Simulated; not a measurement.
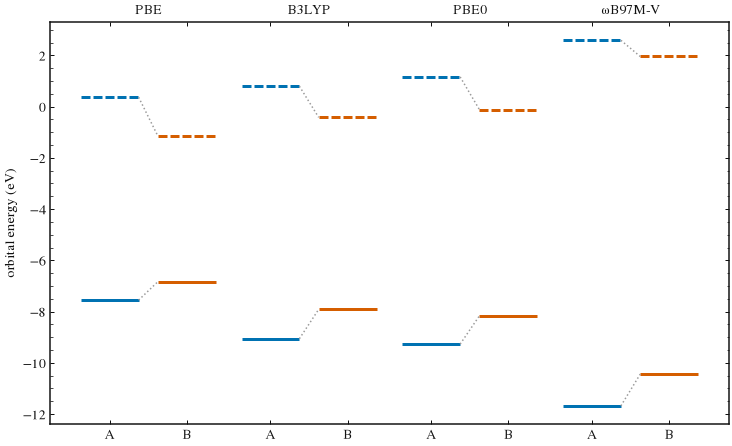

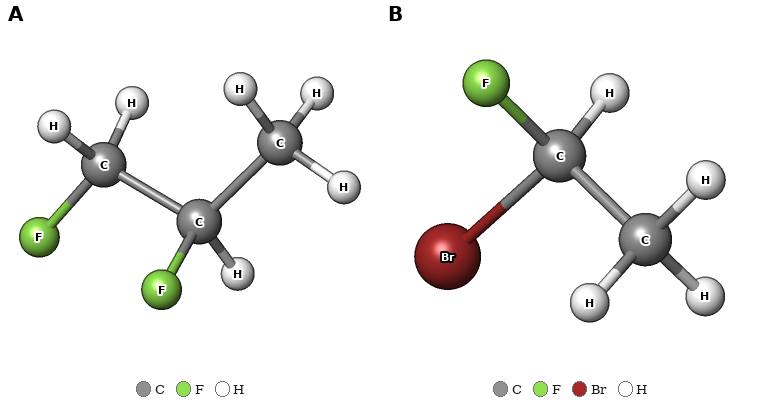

One change: A, C₃H₆F₂ (SMILES C[C@@H](F)CF), becomes B, C₂H₄BrF (SMILES C[C@H](F)Br). CH₂F (bound through C) on C is replaced by Br. HOMO (solid) and LUMO (dashed) computed in def2-TZVPP at PBE0-D4/def2-TZVP geometries, both minima by their frequencies, gas phase. Empty levels above zero depend strongly on the basis.

Question: What does the change do to HOMO and LUMO?

Answer: PBE: the HOMO rises by 0.72 eV, the LUMO falls by 1.52 eV, and the separation goes from 7.92 to 5.68 eV. B3LYP: the HOMO rises by 1.15 eV, the LUMO falls by 1.22 eV, and the separation goes from 9.86 to 7.49 eV. PBE0: the HOMO rises by 1.11 eV, the LUMO falls by 1.28 eV, and the separation goes from 10.43 to 8.04 eV. ωB97M-V: the HOMO rises by 1.24 eV, the LUMO falls by 0.63 eV, and the separation goes from 14.27 to 12.40 eV.

Question: Do the functionals agree on the effect?

Answer: They agree on the direction for both levels; the HOMO shift lies between 0.72 and 1.24 eV and the LUMO shift between −1.52 and −0.63 eV, while the separations themselves differ by up to 6.7 eV between functionals.

Known limits of this run: one conformer of each flexible molecule.
